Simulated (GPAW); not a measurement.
# Polarising B/Ru(0001) with a field along the normal

The dipole of the cell at several fields, atoms fixed. What does the strongest field give, and what length does the slope stand for?

How it was computed: GPAW 26.7.0, plane waves (500 eV), PAW setups, PBE, 13×13 mesh, a dipole layer in the vacuum; geometry relaxed without an applied field with GPAW. The cell's area is 6.31 Å², and e/ε0 = 180.95 V Å.

The runs, one held back:

```tsv
field (V/Å)	dipole (e Å)
−0.2	−0.0419
−0.1	−0.0033
−0.05	0.0160
0.05	0.0545
0.1	0.0738
0.2	0.1123
0.3	?
```

**Question.** What is the dipole at 0.3 V/Å?

Worked answer. A line through the 6 points has the slope α = 0.385 e Å per V/Å and the intercept p₀ = 0.0352 e Å (r.m.s. residual 2.7e−05). At 0.3 V/Å it gives p = 0.0352 + 0.385 × 0.3 = 0.1509 e Å; the run gives 0.1508 e Å, so the response stays linear to 0.1 % of the induced part. Dividing by ε0 and the area: α/(ε0 A) = 0.385 × 180.95 / 6.31 = 11.05 Å, against 7.88 Å between the outer nuclei.

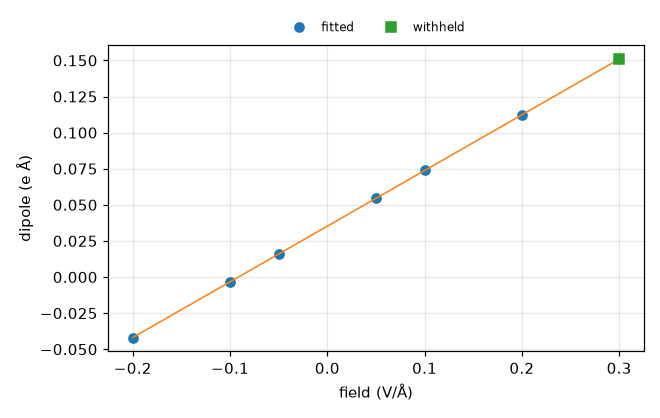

The line and the withheld run.

Caveats: This is the electronic response alone; ions that move would add to it in polar layers. No run was spin-polarised, so magnetic states weren't tested.

Measured cost of this study's runs, whether or not they are used above (GPAW, PBE, BRu4, 5 atoms, k-mesh 13×13, cutoff 500 eV), all on 1 thread of AMD EPYC 7B13 (Zen 3), shared host:

| run | runs | wall time |
| --- | --- | --- |
| relaxation | 1 | 21 min |
| whole script | 8 | 1.9 to 10 min each |

[Logs are printed without paths, hosts, clocks, repeated set-up lines and the standing remarks that a program may print on its own settings, such as how far it seeks lower states.]
